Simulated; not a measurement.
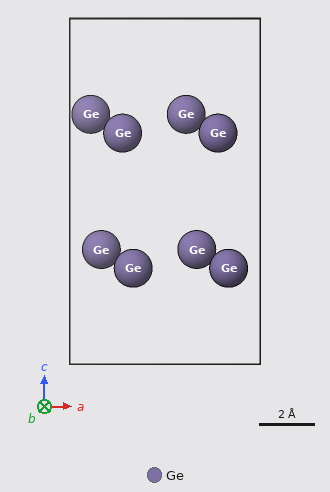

Fig. 1: The structure as given in the input (spheres-only view of the 2 × 1 repeat of the cell, with the vacuum cut short, along the b axis). An atom can appear more than once, as a periodic image.

Single-point calculation of Ge

System: Ge (slab, 4 atoms in the cell).
Method: DFT, b3-lyp, dispersion d3bj, plane waves, PAW, PAW set soft_1.

## Input file
```yaml
crystal:
  lattice:
    - [4.0226895355, 0.0, 0.0]
    - [-2.0113447678, 3.4837513293, 0.0]
    - [0.0, 0.0, 18.8685220287]
  atoms:
    - { symbol: Ge, position: [0.3333333333, 0.6666666667, 0.2747571329] }
    - { symbol: Ge, position: [0.6666666667, 0.3333333333, 0.2384924475] }
    - { symbol: Ge, position: [0.2222222222, 1.8888888889, 0.5362646853] }
    - { symbol: Ge, position: [0.5555555556, 1.5555555556, 0.5] }
basis:
  ecutwfc: 420
kpoints:
  mp_grid: { grid: [9, 9, 1] }
hamiltonian:
  xc: b3-lyp
  pseudopotentials: { kind: paw, paw: { folder: soft_1 } }
  dispersion: d3bj
scf:
  occupations: { method: gaussian, width: 0.1 }
  max_iter: 80
output:
  forces: true
  eigenvalues: true
efield:
  axis: 3
  dipole_correction: true
  ramp_width: 0.04
```

Command:
```bash
dft run input.yaml --threads 1 --pin off --max-ram 3072MiB --backend cpu --events-out ev --progress --plain --runs-dir out
```

## Log
```
Error: YAML parse error: error: line 16 column 7: hamiltonian.xc: unknown variant `b3-lyp`, expected one of `lda`, `lda-pw`, `pw92`, `pbe`, `pbesol`, `rpbe`, `revpbe`, `blyp`, `pbe0`, `revpbe0`, `b3lyp`, `b3lyp5`, `hse06`, `wpbeh`, `hiss`, `lc_wpbe`, `cam_b3lyp`, `hf`, `r2scan`, `r2scanh`, `r2scan0`, `r2scan50`
  --> <input>:16:7
   |
14 |   mp_grid: { grid: [9, 9, 1] }
15 | hamiltonian:
16 |   xc: b3-lyp
   |       ^ hamiltonian.xc: unknown variant `b3-lyp`, expected one of `lda`, `lda-pw`, `pw92`, `pbe`, `pbesol`, `rpbe`, `revpbe`, `blyp`, `pbe0`, `revpbe0`, `b3lyp`, `b3lyp5`, `hse06`, `wpbeh`, `hiss`, `lc_wpbe`, `cam_b3lyp`, `hf`, `r2scan`, `r2scanh`, `r2scan0`, `r2scan50`
17 |   pseudopotentials: { kind: paw, paw: { folder: soft_1 } }
18 |   dispersion: d3bj
   |
```

## What the run reported

| quantity | value |
| --- | --- |
| outcome | refused by the program |
| hardware | 1 thread of Intel Xeon (Granite Rapids), 16 GiB of memory available, shared host |

## Diagnosis

The input was spoiled on purpose: an unknown functional (`hamiltonian.xc`). The program refused the input: “YAML parse error: error: line 16 column 7: hamiltonian.xc: unknown variant `b3-lyp`, expected one of `lda`, `lda-pw`, `pw92`, `pbe`, `pbesol`, `rpbe`, `revpbe`, `blyp`, `pbe0`, `revpbe0`, `b3lyp`, `b3lyp5`, `hse06`, `wpbeh`, `hiss`, `lc_wpbe`, `cam_b3lyp`, `hf`, `r2scan`, `r2scanh`, `r2scan0`, `r2scan50` …”

The run behind this (4 atoms in its input) lasted 0.02 s of wall time on one thread of Intel Xeon 6975P-C (Granite Rapids). The machine was shared, and the program was a development build.
